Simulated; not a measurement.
A series of calculations on C3H10OSi2

Part 1: Relaxation

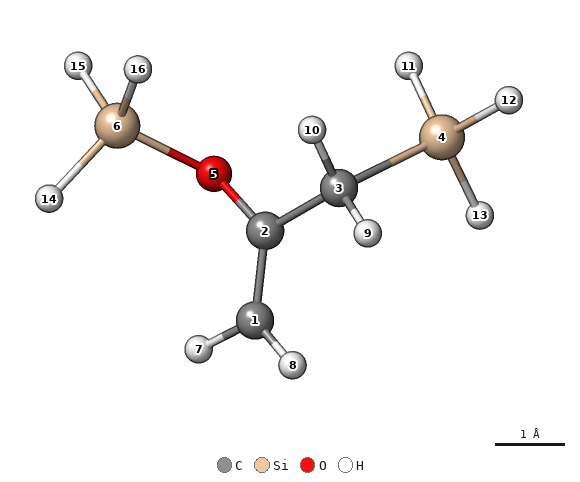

Starting structure of C3H10OSi2. Style: ball-and-stick. Shown face on.

The run was meant to prepare an end point of a later path (torsion) calculation, from a guessed geometry; whether the relaxed structure still is that end point isn't judged here.

These are results of RKS PBE0-D4/def2-SVP, not measurements.

The input:
```yaml
crystal:
  periodic: [false, false, false]
  atoms:
    - { symbol: C, position_ang: [-1.3772, -0.9823, -1.0834] }
    - { symbol: C, position_ang: [-0.5099, -0.2551, -0.3997] }
    - { symbol: C, position_ang: [0.3518, -0.8934, 0.6267] }
    - { symbol: Si, position_ang: [2.2573, -1.0766, 0.1574] }
    - { symbol: O, position_ang: [-0.2783, 1.0835, -0.6798] }
    - { symbol: Si, position_ang: [-1.1266, 2.2732, 0.1808] }
    - { symbol: H, position_ang: [-1.9951, -0.451, -1.8586] }
    - { symbol: H, position_ang: [-1.5597, -1.9781, -0.9331] }
    - { symbol: H, position_ang: [0.0033, -1.8747, 0.9321] }
    - { symbol: H, position_ang: [0.3292, -0.316, 1.594] }
    - { symbol: H, position_ang: [2.8193, 0.2325, -0.0462] }
    - { symbol: H, position_ang: [2.9382, -1.7564, 1.2783] }
    - { symbol: H, position_ang: [2.2758, -1.9002, -1.074] }
    - { symbol: H, position_ang: [-2.6079, 2.1454, -0.0713] }
    - { symbol: H, position_ang: [-0.6708, 3.5896, -0.2369] }
    - { symbol: H, position_ang: [-0.8723, 2.1372, 1.6579] }
basis:
  gaussian: { orbitals: def2-SVP }
hamiltonian:
  xc: pbe0
  dispersion: d4
relax:
  f_tol: 0.015
  max_steps: 40
```

Launched with:
```bash
dft run input.yaml --threads 2 --pin off --max-ram 3072MiB --backend cpu --events-out ev --progress --plain --runs-dir out
```

Q: Where does the relaxation end?

A: H14 moves most after the best rigid fit: 2.13 Å. Largest moves by element: H 2.13 Å, O 1.02 Å, C 0.70 Å, Si 0.40 Å. Some distances before and after: C3–Si4 1.971 → 1.899 Å, C1–H8 1.023 → 1.090 Å, Si4–H11 1.439 → 1.492 Å, C1–H7 1.125 → 1.093 Å. Among the angles between lasting bonds that change: C2–O5–Si6 119.4° → 126.9°, C3–C2–O5 117.2° → 111.2°, H9–C3–H10 102.4° → 107.7°. Among other motions, groups turn about C2–O5 by about 95°. After 26 accepted moves (27 points after the start) the energy has fallen by 10.5 kcal/mol. The largest force component goes from 3.6 to 0.012 eV/Å. The line search rejected the trial step at point 3 of the run, counted from 0. Cost: 54 s on 2 threads of AMD EPYC 9R45 96-Core Processor (Zen 5) (shared host), peak memory 0.43 GiB.

Final geometry:

```xyz
16

C    -1.6263   -0.8077   -0.4567
C    -0.5333   -0.3639    0.1798
C     0.5233   -1.2339    0.7741
Si    2.2371   -0.9162    0.0207
O    -0.2299    0.9518    0.3342
Si   -1.1218    2.2675   -0.2197
H    -2.3578   -0.1283   -0.9017
H    -1.8134   -1.8776   -0.5474
H     0.2631   -2.2953    0.6520
H     0.6025   -1.0309    1.8568
H     2.8019    0.3901    0.4697
H     3.1650   -2.0065    0.4558
H     2.1451   -0.9266   -1.4714
H    -1.2477    2.2232   -1.7063
H    -0.3485    3.4610    0.2102
H    -2.4822    2.2709    0.3940
```

The end point in the same view:

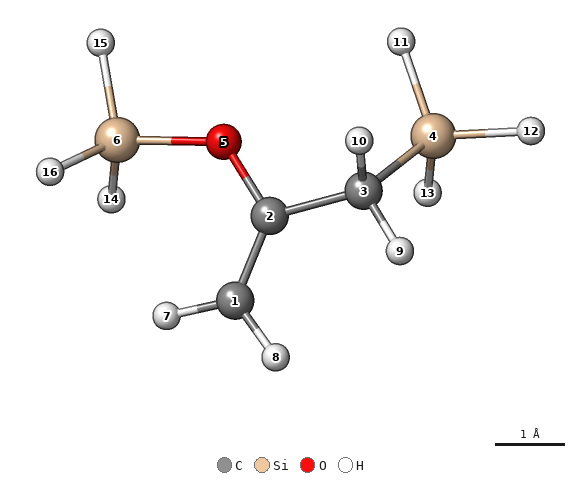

Part 2: Relaxation

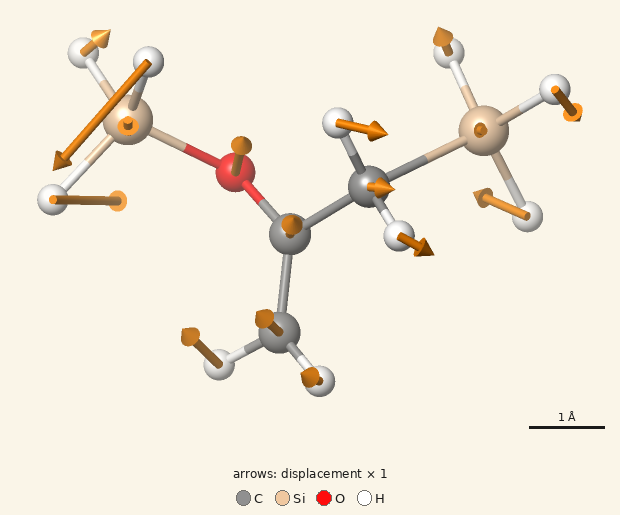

A relaxation of C3H10OSi2. The starting structure is drawn; orange arrows show the displacements, at their true length. The two geometries are superimposed by the best rigid fit.

The picture is a ball-and-stick view, seen at a tilt.

The run was meant to prepare an end point of a later path (torsion) calculation, from a guessed geometry; whether the relaxed structure still is that end point isn't judged here.

All numbers below come from RKS PBE0-D4/def2-SVP.

Input file:
```yaml
crystal:
  periodic: [false, false, false]
  atoms:
    - { symbol: C, position_ang: [-1.3772, -0.9823, -1.0834] }
    - { symbol: C, position_ang: [-0.5099, -0.2551, -0.3997] }
    - { symbol: C, position_ang: [0.3518, -0.8934, 0.6267] }
    - { symbol: Si, position_ang: [2.2573, -1.0766, 0.1574] }
    - { symbol: O, position_ang: [-0.2783, 1.0835, -0.6798] }
    - { symbol: Si, position_ang: [-1.1266, 2.2732, 0.1808] }
    - { symbol: H, position_ang: [-1.9951, -0.451, -1.8586] }
    - { symbol: H, position_ang: [-1.5597, -1.9781, -0.9331] }
    - { symbol: H, position_ang: [0.0033, -1.8747, 0.9321] }
    - { symbol: H, position_ang: [0.3292, -0.316, 1.594] }
    - { symbol: H, position_ang: [2.8193, 0.2325, -0.0462] }
    - { symbol: H, position_ang: [2.9382, -1.7564, 1.2783] }
    - { symbol: H, position_ang: [2.2758, -1.9002, -1.074] }
    - { symbol: H, position_ang: [-0.6817, 3.64817, -0.25007] }
    - { symbol: H, position_ang: [-0.88499, 2.1045, 1.60498] }
    - { symbol: H, position_ang: [-2.60642, 2.14411, -0.06098] }
basis:
  gaussian: { orbitals: def2-SVP }
hamiltonian:
  xc: pbe0
  dispersion: d4
relax:
  f_tol: 0.015
  max_steps: 40
```

Launched with:
```bash
dft run input.yaml --threads 2 --pin off --max-ram 3072MiB --backend cpu --events-out ev --progress --plain --runs-dir out
```

What happened in the run?

Answer. The energy falls by 45.2 kJ/mol in 27 accepted moves (29 points after the start). Largest force component: 3.6 eV/Å at the start, 0.015 eV/Å at the end. The line search rejected the trial steps at points 3, 22 of the run, counted from 0. The largest move after the best rigid fit is that of H16, 2.15 Å. By element the largest moves are H 2.15 Å, O 1.02 Å, C 0.69 Å, Si 0.41 Å. Some distances before and after: C3–Si4 1.971 → 1.899 Å, C1–H8 1.023 → 1.090 Å, Si4–H11 1.439 → 1.492 Å, Si6–H15 1.454 → 1.492 Å. Among the angles between lasting bonds that change: C2–O5–Si6 119.4° → 127.0°, C3–C2–O5 117.2° → 111.2°, O5–Si6–H14 110.3° → 104.9°. Among other motions, groups turn about C2–O5 by about 95°.

Part 3: Path

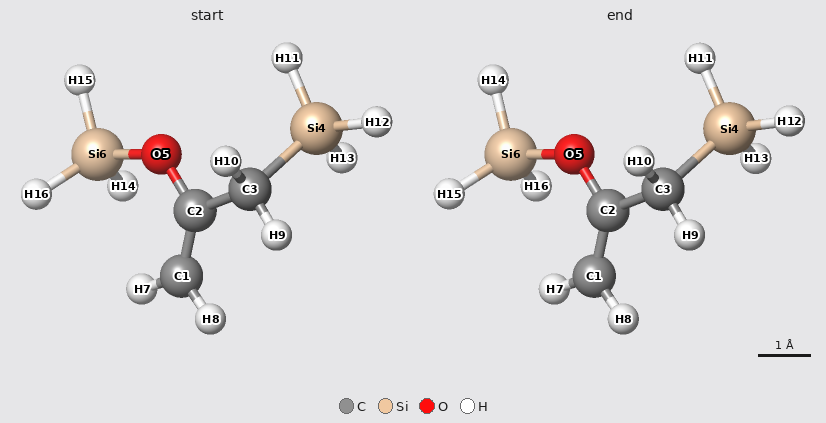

The two relaxed end points of a path for C₃H₁₀OSi₂. The picture is a ball-and-stick view, seen at a tilt.

Method: RKS PBE0-D4/def2-SVP.

Input file:
```yaml
crystal:
  periodic: [false, false, false]
  atoms:
    - { symbol: C, position_ang: [-1.639832, -0.813424, -0.394451] }
    - { symbol: C, position_ang: [-0.526426, -0.363154, 0.200758] }
    - { symbol: C, position_ang: [0.551168, -1.226941, 0.765652] }
    - { symbol: Si, position_ang: [2.237821, -0.913204, -0.048303] }
    - { symbol: O, position_ang: [-0.219918, 0.954234, 0.334121] }
    - { symbol: Si, position_ang: [-1.132135, 2.264222, -0.199692] }
    - { symbol: H, position_ang: [-2.387066, -0.138583, -0.819718] }
    - { symbol: H, position_ang: [-1.828293, -1.884241, -0.470013] }
    - { symbol: H, position_ang: [0.288589, -2.289574, 0.661175] }
    - { symbol: H, position_ang: [0.666992, -1.015007, 1.843386] }
    - { symbol: H, position_ang: [2.815583, 0.397323, 0.370558] }
    - { symbol: H, position_ang: [3.181655, -1.998859, 0.36371] }
    - { symbol: H, position_ang: [2.094979, -0.935937, -1.536243] }
    - { symbol: H, position_ang: [-1.308678, 2.207677, -1.680693] }
    - { symbol: H, position_ang: [-0.346516, 3.462115, 0.193864] }
    - { symbol: H, position_ang: [-2.470824, 2.270955, 0.46009] }
basis:
  gaussian: { orbitals: def2-SVP }
hamiltonian:
  xc: pbe0
  dispersion: d4
neb:
  order_check: false
  images: 5
  f_tol: 0.05
  max_iterations: 60
  initial_path: idpp
  final_atoms:
    - { symbol: C, position_ang: [-1.69698984, -0.78831231, -0.11632324] }
    - { symbol: C, position_ang: [-0.50968743, -0.3239086, 0.29791487] }
    - { symbol: C, position_ang: [0.60738456, -1.16917605, 0.81215659] }
    - { symbol: Si, position_ang: [2.19145099, -0.99288217, -0.21966134] }
    - { symbol: O, position_ang: [-0.15900855, 0.98831864, 0.26792325] }
    - { symbol: Si, position_ang: [-1.09025761, 2.27348896, -0.28994267] }
    - { symbol: H, position_ang: [-2.47551007, -0.13064839, -0.51098656] }
    - { symbol: H, position_ang: [-1.91712578, -1.85442756, -0.06673422] }
    - { symbol: H, position_ang: [0.30878014, -2.22692657, 0.84236522] }
    - { symbol: H, position_ang: [0.85778018, -0.86152246, 1.84280401] }
    - { symbol: H, position_ang: [2.83475687, 0.33783645, -0.01548104] }
    - { symbol: H, position_ang: [3.16037144, -2.0538463, 0.19748091] }
    - { symbol: H, position_ang: [1.87670196, -1.17014137, -1.67025632] }
    - { symbol: H, position_ang: [-0.23155836, 3.47285442, -0.11161254] }
    - { symbol: H, position_ang: [-2.34220123, 2.39817531, 0.5125501] }
    - { symbol: H, position_ang: [-1.43778828, 2.07872, -1.72799601] }
```

Command:
```bash
dft run input.yaml --threads 2 --pin off --max-ram 3072MiB --backend cpu --events-out ev --progress --plain --runs-dir out
```

Q: What barrier does the band find between them, and by what path?

A: The barrier is about 0.094 eV in both directions, with image 3 at the top; the ends have the same energy. The motion is a rotation about the O5–Si6 bond by about 120°. No bond forms or breaks between the ends. Bond angles that change up to the highest image, for instance: C2–O5–Si6 126.9° → 134.1°, O5–Si6–H15 104.9° → 107.8°. The band converged in 5 iterations. The largest component of the band force went from 1.4 to 0.049 eV/Å. The climbing image converged on the top of the path. Its vibrational analysis gives one imaginary mode (140i cm⁻¹), as a transition state must have.

Energies of the converged images:

| image | path (Å) | E (eV) |
| --- | --- | --- |
| 0 | 0.00 | 0.000 |
| 1 | 0.81 | 0.021 |
| 2 | 1.61 | 0.069 |
| 3 | 2.42 | 0.094 |
| 4 | 3.23 | 0.066 |
| 5 | 4.05 | 0.019 |
| 6 | 4.87 | 0.000 |

The geometry at the top of the path:

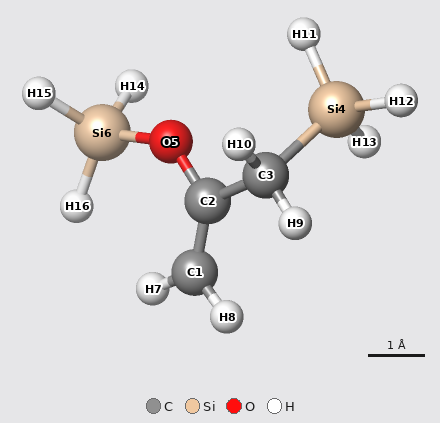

The run took 56 s on 2 threads of AMD EPYC 9R45 96-Core Processor (Zen 5), on a shared host, peak memory 0.44 GiB.
